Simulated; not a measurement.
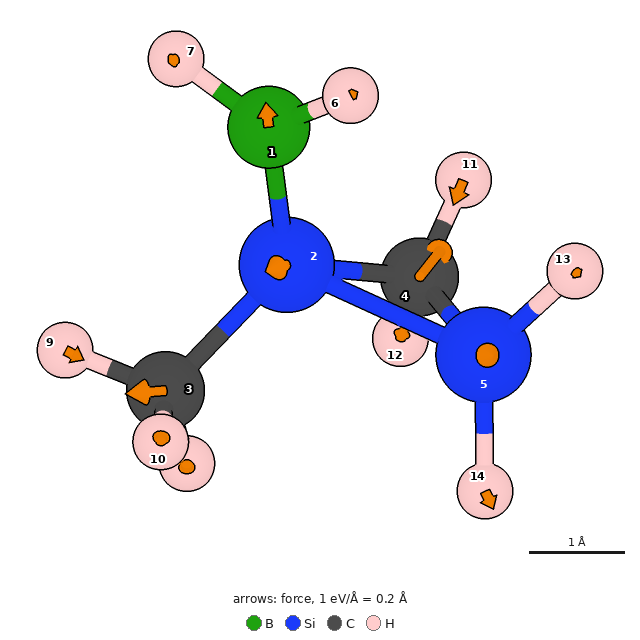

Starting geometry of C₂H₉BSi₂ (coarse preliminary run) with the computed forces as orange arrows. A ball-and-stick model, seen from a free direction.

The start comes from a force field.

All numbers below come from an electronic-structure code, RKS PBE-D4/def2-SVP. (force threshold 0.03 eV/Å; at most 200 steps)

> Is this structure relaxed? If not, where do the atoms go?

It isn't relaxed: the largest force vector, on a C atom, is 4.76 eV/Å. The final displacements have little in common with the starting forces (cosine between the two patterns 0.04). After 24 accepted moves (26 points after the start) the energy has fallen by 180.3 kJ/mol. The largest force component goes from 4.5 to 0.019 eV/Å. The line search rejected the trial steps at points 15, 23 of the run, counted from 0. The forces were under the threshold at step 22 (counted from 0), but the run went on from there. The atom that moves furthest after the best rigid fit is an H atom (2.08 Å). Largest moves by element: H 2.08 Å, B 0.76 Å, Si 0.72 Å, C 0.38 Å. Some distances before and after: B–Si 3.413 → 2.149 Å, C–Si 1.787 → 1.946 Å, Si–Si 2.298 → 2.442 Å, C–Si 1.799 → 1.891 Å. Among the angles between lasting bonds that change: B–Si–Si 108.6° → 57.3°, Si–Si–H 113.8° → 139.4°, B–Si–C 122.1° → 101.7°. Cost: 42 s on 4 threads of Arm Neoverse V1 (shared host).
